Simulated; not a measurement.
# What other settings do to the phonons of PbC (model cell, started as NiAs type)

Which inputs matter for the phonons of PbC (model cell, started as NiAs type), and which break the run?

Calculated with an electronic-structure code; DFT PBEsol, scalar-relativistic, plane waves, PAW.

The structure was built from a prototype and need not be the compound's stable phase.

**1. Set-up**

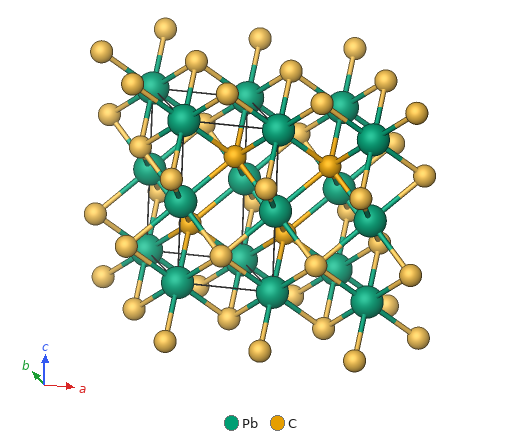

The cell as given, slightly off an axis (lead teal, carbon orange). 2×1×1 cells are drawn. Some periodic images of atoms are drawn too.

**2. Modes at Γ**

The cell comes from relaxations at this level that are not shown. The zone centre comes first: it holds the modes that light can see, as far as symmetry allows. No field response is asked, since the mesh shows no gap.

input.yaml

```yaml
crystal:
  lattice:
    - [3.4934074506, 0.0, 0.0]
    - [-1.7467037253, 3.025379598, 0.0]
    - [0.0, 0.0, 6.2396144633]
  atoms:
    - { symbol: Pb, position: [0.0, 0.0, 0.0] }
    - { symbol: Pb, position: [0.0, 0.0, 0.5] }
    - { symbol: C, position: [0.3333333333, 0.6666666667, 0.25] }
    - { symbol: C, position: [0.6666666667, 0.3333333333, 0.75] }
kpoints:
  mp_grid: { grid: [12, 12, 6] }
hamiltonian:
  xc: pbesol
scf:
  occupations: { method: methfessel_paxton, width: 0.15 }
output:
  eigenvalues: true
phonons:
  method: dfpt
```

The run is started by

```console
$ dft run input.yaml --threads 4 --pin off --max-ram 7168MiB --backend cpu --events-out ev --progress --plain --runs-dir out
```

Numbers of over 12 decimals in the logs are rounded to 6 here.

The log of the run:

```text
Engine: dft, aarch64-unknown-linux-gnu
Pseudopotentials: kind: paw
Pseudopotential: Pb, paw, valence charge 14, recommended cutoff 420 eV (normal), Pb.paw
Pseudopotential: C, paw, valence charge 4, recommended cutoff 420 eV (normal), C.paw
Functional definition: PBEsol
  exchange = pbesol_x
  correlation = pbesol_c
Crystal: 4 atoms, lattice volume = 65.946 Å³
Basis set: ecut = 420 eV, 1287 PW (Γ), exchange–correlation on 48×48×96 points (8 copies of the dense FFT grid, shifted against one another)
Bands: 22, of which v1, the nominal top of the filled ones, is band 18 counted from 1 (17 counted from 0)
Symmetry: 24 space group operations
k-points: 242 of 864 (irreducible under 2 space group operations, time reversal used)
Non-local potential: Pb, projectors of the file, l = 0: 2, l = 1: 2, l = 2: 2, l = 3: 2
Non-local potential: C, projectors of the file, l = 0: 2, l = 1: 2, l = 2: 1
PAW form: soft (Blöchl's): semilocal exchange-correlation on the pseudo side does not see the compensation charge
PAW frozen core: Pb, regenerated for the run's functional, and the local potential with it (the file was generated under x = pbe(κ = 0.804, μ = 0.219515), c = pbe(β = 0.066725))
PAW frozen core: C, regenerated for the run's functional, and the local potential with it (the file was generated under x = pbe(κ = 0.804, μ = 0.219515), c = pbe(β = 0.066725))
PAW one-centre angular grid: Pb, 590 points (default); XC on 64 Gauss nodes
PAW one-centre angular grid: C, 110 points (default); XC on 64 Gauss nodes
Initial density: superposition of atomic densities (neutral atoms: chi_scale 0, normalization atom), corrected by the library's trained network
Initial wavefunctions: pseudopotential atomic-orbital guess
Functional: x = pbesol(κ = 0.804, μ = 0.123457), c = pbesol(β = 0.046)
SCF iter   1: F=—  HF=-23995.582503 eV  |F-HF|=—  |Δ(HF+E_count)|=         —  Δρ=1.22e-2  dr2=1.38e-1  ethr=1.77e-3  ⟨swp⟩=5.5  Hψ=25491  notcnv=0
preconditioner: auto → Kerker (q_TF=auto, 2.466 Å⁻¹)  [metal: Δε(μ)=0.031 eV  Ē_g=14.572 eV  σ=0.150 eV  W_gap=0.17  n_scr=22 (ndim 8)  ℏωp=27.4 eV  f_vac=0.000  D(μ)=2.33/eV (n_scr^D=22)]
SCF iter   2: F=—  HF=-23995.552464 eV  |F-HF|=—  |Δ(HF+E_count)|=   3.00e-2  S|Δr|=    0.00e0  Δρ=5.72e-3  dr2=3.20e-2  ethr=3.84e-4  ⟨swp⟩=1.1  Hψ=7281  notcnv=0
SCF iter   3: F=—  HF=-23995.543948 eV  |F-HF|=—  |Δ(HF+E_count)|=   8.52e-3  S|Δr|=    0.00e0  Δρ=7.76e-4  dr2=3.81e-4  ethr=8.89e-5  ⟨swp⟩=2.0  Hψ=6719  notcnv=0
SCF iter   4: F=—  HF=-23995.543983 eV  |F-HF|=—  |Δ(HF+E_count)|=   3.46e-5  S|Δr|=    0.00e0  Δρ=1.75e-4  dr2=2.63e-5  ethr=1.06e-6  ⟨swp⟩=2.0  Hψ=7035  notcnv=0
SCF iter   5: F=—  HF=-23995.543989 eV  |F-HF|=—  |Δ(HF+E_count)|=   6.40e-6  S|Δr|=    0.00e0  Δρ=5.95e-5  dr2=3.22e-6  ethr=7.30e-8  ⟨swp⟩=2.1  Hψ=6348  notcnv=0
SCF iter   6: F=—  HF=-23995.543989 eV  |F-HF|=—  |Δ(HF+E_count)|=   1.55e-7  S|Δr|=    0.00e0  Δρ=1.00e-5  dr2=8.78e-8  ethr=8.94e-9  ⟨swp⟩=2.1  Hψ=6700  notcnv=0
SCF iter   7: F=—  HF=-23995.543989 eV  |F-HF|=—  |Δ(HF+E_count)|=   3.30e-9  S|Δr|=    0.00e0  Δρ=2.11e-6  dr2=2.59e-9  ethr=2.44e-10  ⟨swp⟩=2.5  Hψ=8773  notcnv=0
SCF iter   8: F=—  HF=-23995.543989 eV  |F-HF|=—  |Δ(HF+E_count)|=  6.29e-10  S|Δr|=    0.00e0  Δρ=3.66e-7  dr2=6.80e-11  ethr=7.19e-12  ⟨swp⟩=2.3  Hψ=8150  notcnv=0
SCF iter   9: F=-23995.543989 eV  HF=-23995.543989 eV  |F-HF|=3.64e-12  |Δ(HF+E_count)|=  5.09e-11  S|Δr|=    0.00e0  Δρ=6.40e-8  dr2=2.51e-12  ethr=1.00e-12  ⟨swp⟩=8.1  Hψ=31732  notcnv=0
SCF 1 converged in 9 iterations: F = -23995.543989 eV  dr2 = 2.51e-12
  greatest PAW one-centre occupation: 0.981 electrons in one spin orbital (limit 2), on the Pb atom at site 1 (counted from 0), in its partial waves of l = 2
DFPT response loops at Γ: preconditioner auto → Kerker (q_TF=auto, 2.466 Å⁻¹) (partly filled bands, converged f_vac=0.000); β = 1.00, the filter's whole step (`scf.mixing.beta` (0.50) is not read by the response loops under this deck's `scf.mixing.preconditioner`; to damp them name `kerker` or `kerker_dos`, under which they read `scf.mixing.beta`, and type it under 1.00, their step now; both keys bind the ground state too); Broyden in place of MSR1
SCF converged after 9 iterations
Stability not checked: this state was not tested for a lower state beside it, because cold or Methfessel-Paxton smearing, or corrected tetrahedra, fill the levels in a way that the test cannot read (fill_not_monotonic; see scf.lower_state_search)
Free energy (F): -23995.543989 eV
Harris-Foulkes:  -23995.543989 eV  (|F-HF|=3.64e-12)
Internal energy: -23995.543609 eV  (E = F + TS)
E sigma→0 (E₀):  -23995.543894 eV
Entropy (-TS):   -0.000381 eV (-0.095 meV/atom)
Fermi energy:    11.835327 eV
Step filling:    the computed levels leave a gap of 0.0000 eV = 0.0 smearing widths at the electron count; against every level under it full and every level over it empty, smearing changes F+E_penalty+E_count by +0.671 meV and its σ→0 estimate by +0.766 meV
--- Per-component energies (eV) ---
  E_band       = 10.784069
  E_kinetic    = 744.220260
  E_local      = -1963.196320  (includes V_loc(G=0)·N_el)
  E_nonlocal   = 761.949086
  E_hartree    = 769.462307
  E_xc         = -528.825755
  E_vxc        = -378.640805  (∫ρ·V_xc dr)
  E_paw        = -20706.791376  (= ΣΔE_a)
  E_vpaw       = -692.472821  (= ΣTr[D̂ρ^β])
  E_aug_tail   = 0.000107  (compensation charges beyond the density's cutoff)
  E_ewald      = -3072.528351
  E_core_change = 0.166434  (= ΣΔE_core)
  E_smearing   = -0.000381  (= −TS)
  E_closure    = -0.000000  (closes the sum)
  Σ components = -23995.543989   (vs F -23995.543989, Δ=0.00e0)
--- Band table (eV; the first three rows and the last of 242) ---
  k-point 0: bands = [... 14 lower, 10.7257, 11.5882, 11.5882, 12.5203, 12.5203, 14.4016, 16.3947, 18.2829]
  k-point 1: bands = [... 14 lower, 11.6390, 11.6529, 11.6529, 12.4612, 12.4612, 14.3685, 16.4097, 18.3365]
  k-point 2: bands = [... 14 lower, 11.8291, 11.8291, 12.2969, 12.2969, 12.7017, 14.1401, 16.6203, 18.2272]
  k-point 241: bands = [... 14 lower, 8.1721, 8.1721, 10.6064, 10.6064, 13.0530, 13.0530, 15.2937, 15.2937]
--- Phonons (Γ-DFPT): 4 representative perturbations + reference, on 242 of 864 k-points (Σ response iterations 13) ---
  k mesh reduced under 2 symmetry operations, with k and −k counted as one. Each operation leaves every solved perturbation unchanged. A smaller set is not used because it would not reduce the number of displacements times k-points to solve
  ASR residual: 2.172e-5 → 0.000e0 eV/Å²; symmetrization residual: 2.903e-6 eV/Å²
  ASR residual per site (eV/Å²): 8.69e-6 8.69e-6 2.17e-5 2.17e-5
  Γ frequencies (cm⁻¹): 0.00 0.00 0.00 28.24 28.24 148.52 161.23 252.24 252.24 257.77 258.02 258.02
  non-analytic LO–TO correction: not included (Born effective charges unavailable; polar crystals: no LO–TO splitting at Γ)
```

It took 41 s on 4 threads of Arm Neoverse V2, shared host; peak memory 1.4 GiB.

Numbers from this step:

- volume per atom: 16.49 Å³
- gap on the k-mesh: 0 eV
- sum-rule residual before enforcement: 2.17e-5 eV/Å²
- point group: 6/mmm
- highest optical mode at the zone centre (no LO-TO term): 258.0 cm⁻¹
- lowest optical zone-centre mode: 28.24 cm⁻¹

Patterns of degenerate modes are one choice out of their space. Modes at Γ, with each element's share of the kinetic energy:

```
mode  frequency (cm⁻¹)  symmetry  Pb %  C %
   1               0.0  acoustic    95    5
   2               0.0  acoustic    95    5
   3               0.0  acoustic    95    5
   4              28.2       E2u   100    0
   5              28.2       E2u   100    0
   6             148.5       B2u   100    0
   7             161.2       A2u     5   95
   8             252.2       E1u     5   95
   9             252.2       E1u     5   95
  10             257.8       B1g     0  100
  11             258.0       E2g     0  100
  12             258.0       E2g     0  100
```

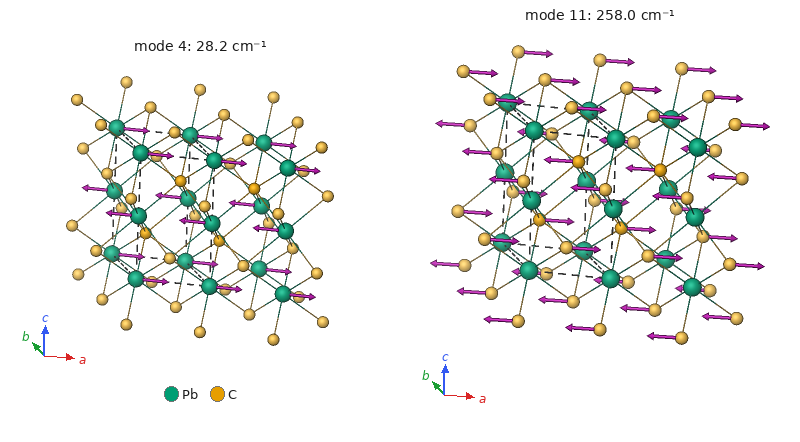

Displacement patterns of modes 4 and 11 at Γ; arrows are exaggerated. 2×1×1 cells are drawn. Some periodic images of atoms are drawn too.

Before it was imposed, the acoustic sum rule was missed by 2.2e-5 eV/Å². Small misses are needed for a sound result but don't prove that mesh and cutoff are converged. The lowest optical mode is real, 28.2 cm⁻¹.

**3. The dispersion**

The mesh has a single point along some directions, so zone-edge points there are not solved. Linear response on a 3×3×1 q mesh gives force constants as far as a supercell of that size would.

input.yaml, as its differences from that of step 2:

```diff
@@ -20 +20,9 @@
   method: dfpt
+  qmesh: [3, 3, 1]
+  temperatures: { t_max: 1000, t_step: 50 }
+  qpath:
+    path:
+      - [[0.0, 0.0, 0.0], [0.5, 0.0, 0.0], [0.33333333, 0.33333333, 0.0], [0.0, 0.0, 0.0], [0.0, 0.0, 0.5], [0.5, 0.0, 0.5], [0.33333333, 0.33333333, 0.5], [0.0, 0.0, 0.5]]
+      - [[0.5, 0.0, 0.5], [0.5, 0.0, 0.0]]
+      - [[0.33333333, 0.33333333, 0.5], [0.33333333, 0.33333333, 0.0]]
+    npoints: 10
```

The log of the run:

```text
[...]
Crystal: 4 atoms, lattice volume = 65.946 Å³
Basis set: ecut = 420 eV, 1287 PW (Γ), exchange–correlation on 48×48×96 points (8 copies of the dense FFT grid, shifted against one another)
Bands: 22, of which v1, the nominal top of the filled ones, is band 18 counted from 1 (17 counted from 0)
Symmetry: 24 space group operations
k-points: 76 of 864
[...]
SCF iter   1: F=—  HF=-23995.582484 eV  |F-HF|=—  |Δ(HF+E_count)|=         —  Δρ=1.22e-2  dr2=1.38e-1  ethr=1.77e-3  ⟨swp⟩=5.6  Hψ=8037  notcnv=0
[...]
SCF iter   9: F=-23995.543989 eV  HF=-23995.543989 eV  |F-HF|=7.28e-12  |Δ(HF+E_count)|=  2.91e-11  S|Δr|=    0.00e0  Δρ=6.29e-8  dr2=2.48e-12  ethr=1.00e-12  ⟨swp⟩=8.1  Hψ=9903  notcnv=0
SCF 1 converged in 9 iterations: F = -23995.543989 eV  dr2 = 2.48e-12
[...]
phonons: the bands overlap, so this run is a metal and interpolates without the dipole-dipole term. If the crystal is really an insulator or semiconductor, its LO-TO splitting is missing
NSCF: frozen V_eff on 76 k-points
[...]
DFPT response loops at q = (0, 0, 0) (fractional): preconditioner auto → Kerker (q_TF=auto, 2.466 Å⁻¹) (partly filled bands, converged f_vac=0.000); β = 1.00, the filter's whole step (`scf.mixing.beta` (0.50) is not read by the response loops under this deck's `scf.mixing.preconditioner`; to damp them name `kerker` or `kerker_dos`, under which they read `scf.mixing.beta`, and type it under 1.00, their step now; both keys bind the ground state too); Broyden in place of MSR1
[...]
SCF converged after 9 iterations
[...]
Free energy (F): -23995.543989 eV
[...]
Internal energy: -23995.543609 eV  (E = F + TS)
E sigma→0 (E₀):  -23995.543894 eV
Entropy (-TS):   -0.000381 eV (-0.095 meV/atom)
Fermi energy:    11.835327 eV
[...]
--- Band table (eV; the first three rows and the last of 76) ---
  k-point 0: bands = [... 14 lower, 10.7257, 11.5882, 11.5882, 12.5203, 12.5203, 14.4016, 16.3947, 18.2829]
  k-point 1: bands = [... 14 lower, 11.6390, 11.6529, 11.6529, 12.4612, 12.4612, 14.3685, 16.4097, 18.3365]
  k-point 2: bands = [... 14 lower, 11.8291, 11.8291, 12.2969, 12.2969, 12.7017, 14.1401, 16.6203, 18.2272]
  k-point 75: bands = [... 14 lower, 7.4386, 7.4386, 11.6462, 11.6462, 12.3675, 12.3675, 14.3626, 14.3626]
--- Phonons (Γ-DFPT): 4 representative perturbations + reference (Σ response iterations 13) ---
  ASR residual: 2.549e-5 → 0.000e0 eV/Å²; symmetrization residual: 1.862e-6 eV/Å²
  ASR residual per site (eV/Å²): 4.88e-6 4.88e-6 2.55e-5 2.55e-5
[...]
--- Phonons (arbitrary-q DFPT): 3 irreducible q on the 3×3×1 mesh ---
  q = [0.0000, 0.0000, 0.0000] (star 1, of the zone-centre solve; hermiticity 4.16e-7, symmetrization 4.38e-12): -0.00 0.00 0.00 28.24 28.24 148.52 161.23 252.24 252.24 257.77 258.02 258.02
  q = [0.0000, 0.3333, 0.0000] (star 6, 6 solved perturbations in 2340 linear systems a pass and spin channel, the states on 468 of 864 k-point pairs; hermiticity 5.16e-7, symmetrization 5.53e-9): 24.20 57.35 59.51 92.27 111.58 130.33 142.06 267.53 279.19 293.54 305.53 338.75
[...]
sum rule: each row above includes the acoustic sum rule's correction from the zone centre's row sums; it moved no ω² by more than (0.76 cm⁻¹)²
  mesh force constants: q→R imaginary residual 0.00e0; ASR residual 2.549e-5 → 0.000e0 eV/Å²; symmetrization residual 5.329e-15 eV/Å²
  interpolated dispersion: 93 rows × 12 modes
  density of states and harmonic sums: on the 21×21×10 q-mesh, interpolated from the force constants of a 3×3×1 supercell (no non-analytic term)
  largest difference from the sums on the solved wave vectors: F 1.49e-2 eV, S 4.35e-5 and C_V 2.87e-5 eV/K
  zero-point energy: 0.131528 eV/cell   skipped modes (ω ≤ 0): 3   left out of the sums: 5.67e-5 of the cell's modes: C_V's classical limit lies that fraction below 3 k_B per atom; for a crystal, a wire or a layer, F and S can be off by more, and a phonons.interpolated_qmesh denser along its periods is the remedy for the sampling
```

Wall time 2.5 min (4 threads); peak memory 1.8 GiB; 9.8 min of CPU time.

This step gave:

```yaml
sum_rule_residual_before_enforcement: 2.55e-5 eV/Å²
lowest_mode_on_the_q_mesh_acoustic_modes_at_gamma_apart: 19.62 cm⁻¹
highest_frequency_at_a_solved_wavevector_no_lo_to_term_at_gamma: 342.4 cm⁻¹
```

Frequencies (cm⁻¹) solved at each irreducible wavevector; negative means imaginary. Frequencies by wavevector, by row:

```
q in reciprocal lattice units  star  mode 1  mode 2  mode 3  mode 4  mode 10  mode 11  mode 12
                        0 0 0     1       0       0       0    28.2    257.8      258      258
                   0 0.3333 0     6    24.2    57.4    59.5    92.3    293.5    305.5    338.8
              0.3333 0.3333 0     2    19.6      90      90   102.5    324.2    342.4    342.4
```

Symmetry leaves 3 wavevectors to solve. The lowest mode among them, the acoustic zeros apart, lies at q = (0.333, 0.333, 0) and is real, 19.6 cm⁻¹.

**4. Test: finite displacements in the unit cell alone**

The change under test: finite displacements in the unit cell alone. Against the base run the input also has a cap on SCF iterations.

input.yaml, the sections that differ from step 3:

```yaml
scf:
  occupations: { method: methfessel_paxton, width: 0.15 }
  max_iter: 100
phonons:
  method: fd
# crystal, kpoints, hamiltonian, output: as in step 3
```

The log of the run:

```text
Error: invalid value for `phonons.supercell`: required by the finite-displacement method on a deck with neither qmesh nor qpoints — the diagonal repeat sets the real-space truncation of the force constants; set supercell: [n1, n2, n3], or qmesh: [n1, n2, n3] to solve the wavevectors of that mesh each in its own smallest supercell, or method: dfpt for the supercell-free response
```

The job ended after 0.01 s (4 threads; peak memory 0.18 GiB).

The program refused the input before any cycle.

The program's message: “Error: invalid value for `phonons.supercell`: required by the finite-displacement method on a deck with neither qmesh nor qpoints — the diagonal repeat sets the real-space truncation of the force cons …”

The fault put into the input: finite displacements without a supercell.

[end of part 1 of 2]

[Logs are printed without paths, hosts, clocks, repeated set-up lines and the standing remarks that a program may print on its own settings, such as how far it seeks lower states.]

[Hosts, paths, dates, database ids (printed as entryN), source tags and the programs' standing remarks are cut or masked in the printed files.]
